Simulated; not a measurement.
# H7NOSiSn: single point in a Gaussian basis in Python

Aim: a single point in a Gaussian basis, for H7NOSiSn, run from a script. SMILES: [NH2][SnH2][SiH2]O.

Program: an electronic-structure code, driven from Python. Level of theory: PBE0+D4/def2-TZVP. These are calculated values, not measurements.

### Step 1. The system

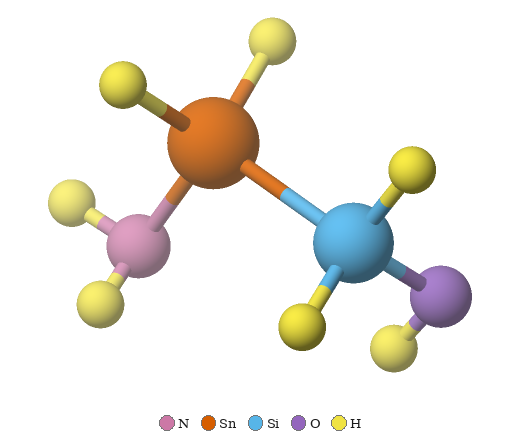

The structure that the script starts from, seen from a chosen angle (nitrogen pink, tin orange, silicon blue, oxygen purple, hydrogen yellow).

The script holds or builds the structure itself.

### Step 2. The code

Contents of h7nosisn_energy.py:

```python
"""Single point of H7NOSiSn."""

from pathlib import Path

import dft as az
from ase import Atoms
import numpy as np

atoms = Atoms(["N", "Sn", "Si", "O", "H", "H", "H", "H", "H", "H", "H"], positions=[
    [-1.7172, 1.1123, -0.2027],
    [0.1965, 0.8163, -0.7298],
    [1.0401, -1.1369, 0.5704],
    [0.1816, -2.5087, 0.2562],
    [-2.0493, 2.0356, -0.7065],
    [-1.7774, 1.3643, 0.8108],
    [0.3302, 0.4703, -2.4369],
    [1.191, 2.2578, -0.366],
    [1.0217, -0.8096, 2.0625],
    [2.4664, -1.4082, 0.2169],
    [-0.8182, -2.2501, 0.5456],
])
mol = az.Crystal.molecule_from_ase(atoms)

calc = mol.calculation()
calc = calc.basis(gaussian="def2-TZVP")
calc = calc.functional("pbe0", dispersion="d4")
calc = calc.forces()
calc = calc.orbitals()
result = calc.run(threads=1, runs_dir="out")
rep = result.report

print("reference energy %16.6f eV" % rep["reference_energy_ev"])
print("total energy     %16.6f eV" % rep["free_energy_ev"])
print("occupied orbitals outside the frozen core (up, down):", rep["n_occupied"], " frozen:", rep["n_frozen"], " virtual:", rep["n_virtual"])

field = rep["mean_field"]
print("<S^2> =", round(abs(field["state"]["spin_squared"]), 4), " all-electron relativity setting:", field["relativity"])
print("passes:", field["passes"])
if "symmetry" in field:
    print("occupied orbitals by irrep:", field["symmetry"]["occupied"])

symbols = [site.symbol for site in mol.cartesian_sites]
print("forces (eV/A)")
for symbol, f in zip(symbols, rep["forces_ev_ang"]):
    print(f"  {symbol:2s} {f[0]:9.4f} {f[1]:9.4f} {f[2]:9.4f}")

charges = rep["charge_distribution"]
print("dipole moment", round(4.803205 * float(np.linalg.norm(charges["dipole_moment_e_ang"])), 3), "D")
print("Mulliken:", [(s, round(q, 3)) for s, q in zip(symbols, charges["mulliken_charges_e"])])

lines = Path(rep["orbitals_path"]).read_text().splitlines()
field_of = lambda key: [line.split("=")[1].strip() for line in lines if line.startswith(key)]
orbitals = [(27.211386 * float(e), s, float(n)) for e, s, n in zip(field_of("Ene="), field_of("Spin="), field_of("Occup="))]
homo = max(e for e, _, n in orbitals if n > 0.5)
lumo = min(e for e, _, n in orbitals if n < 0.5)
for e, spin, n in sorted(orbitals):
    if homo - 6 < e < lumo + 5:
        print(f"{spin:6s} {e:10.3f} eV  occupation {n:.0f}")
```

### Step 3. The calls as engine input

The engine receives this input:

```yaml
crystal:
  periodic: [false, false, false]
  atoms:
    - { symbol: "N", position_ang: [-1.7172, 1.1123, -0.2027] }
    - { symbol: Sn, position_ang: [0.1965, 0.8163, -0.7298] }
    - { symbol: Si, position_ang: [1.0401, -1.1369, 0.5704] }
    - { symbol: O, position_ang: [0.1816, -2.5087, 0.2562] }
    - { symbol: H, position_ang: [-2.0493, 2.0356, -0.7065] }
    - { symbol: H, position_ang: [-1.7774, 1.3643, 0.8108] }
    - { symbol: H, position_ang: [0.3302, 0.4703, -2.4369] }
    - { symbol: H, position_ang: [1.191, 2.2578, -0.366] }
    - { symbol: H, position_ang: [1.0217, -0.8096, 2.0625] }
    - { symbol: H, position_ang: [2.4664, -1.4082, 0.2169] }
    - { symbol: H, position_ang: [-0.8182, -2.2501, 0.5456] }
basis:
  gaussian:
    orbitals: def2-TZVP
hamiltonian:
  xc: pbe0
  dispersion: d4
output:
  orbitals: {}
  forces: true
```

### Step 4. Running it

Launch:

```sh
> python h7nosisn_energy.py
```

The program printed:

```text
reference energy    -17355.177215 eV
total energy        -17355.375960 eV
occupied orbitals outside the frozen core (up, down): [29, 29]  frozen: 0  virtual: [162, 162]
<S^2> = 0.0  all-electron relativity setting: none
passes: {'evaluations': 15, 'products': 11}
occupied orbitals by irrep: [{'A': 29}, {'A': 29}]
forces (eV/A)
  N    -1.6688    2.9424   -0.1549
  Sn    1.3291    0.7747   -0.6841
  Si    0.9930   -0.1595    0.9863
  O    -4.0180    0.9627    1.1610
  H     0.6542   -2.4429    1.3090
  H     0.0969   -0.3100   -1.1236
  H    -0.2269    0.2360    0.4321
  H    -0.4180   -0.5568   -0.2248
  H    -0.0436   -0.0966   -0.4969
  H    -0.1519   -0.0048   -0.0140
  H     3.4541   -1.3450   -1.1902
dipole moment 2.032 D
Mulliken: [('N', -0.762), ('Sn', 0.461), ('Si', 0.163), ('O', -0.494), ('H', 0.245), ('H', 0.243), ('H', -0.053), ('H', -0.081), ('H', -0.044), ('H', -0.019), ('H', 0.339)]
Alpha     -13.003 eV  occupation 2
Alpha     -12.559 eV  occupation 2
Alpha     -11.042 eV  occupation 2
Alpha     -10.518 eV  occupation 2
Alpha     -10.208 eV  occupation 2
Alpha      -9.287 eV  occupation 2
Alpha      -8.976 eV  occupation 2
Alpha      -7.636 eV  occupation 2
Alpha      -7.422 eV  occupation 2
Alpha      -0.938 eV  occupation 0
Alpha      -0.154 eV  occupation 0
Alpha       0.412 eV  occupation 0
Alpha       0.737 eV  occupation 0
Alpha       1.309 eV  occupation 0
Alpha       1.408 eV  occupation 0
Alpha       1.732 eV  occupation 0
Alpha       2.139 eV  occupation 0
Alpha       2.603 eV  occupation 0
Alpha       2.671 eV  occupation 0
Alpha       3.009 eV  occupation 0
Alpha       3.528 eV  occupation 0
```

Wall time 12 s (1 thread of Arm Neoverse V1, shared host); peak memory 0.53 GiB.

### Step 5. What the engine kept of the run

From the engine's report, whether the script printed it or not:

```csv
item,value
SCF cycles in all,16
orbitals,191
total energy (eV),-17355.37596
```

### Step 6. Results

```
     quantity           value
 total energy  -17355.3760 eV
largest force      4.292 eV/Å
dipole moment          2.03 D
```

Forces reach 4.29 eV/Å, so the atoms aren't at rest. What to keep in mind:
- The geometry is a force-field or estimated start, not a minimum of this method, and the basis set is short of its limit.
- def2 sets replace the cores of elements past krypton by effective core potentials.
- Alpha marks a spatial orbital of a restricted run, filled by both spins.
- Total less reference energy is the dispersion correction.
- Levels such as HOMO and LUMO are orbital energies: with these approximate functionals they aren't the ionisation energy and electron affinity, and their gap isn't the fundamental gap.
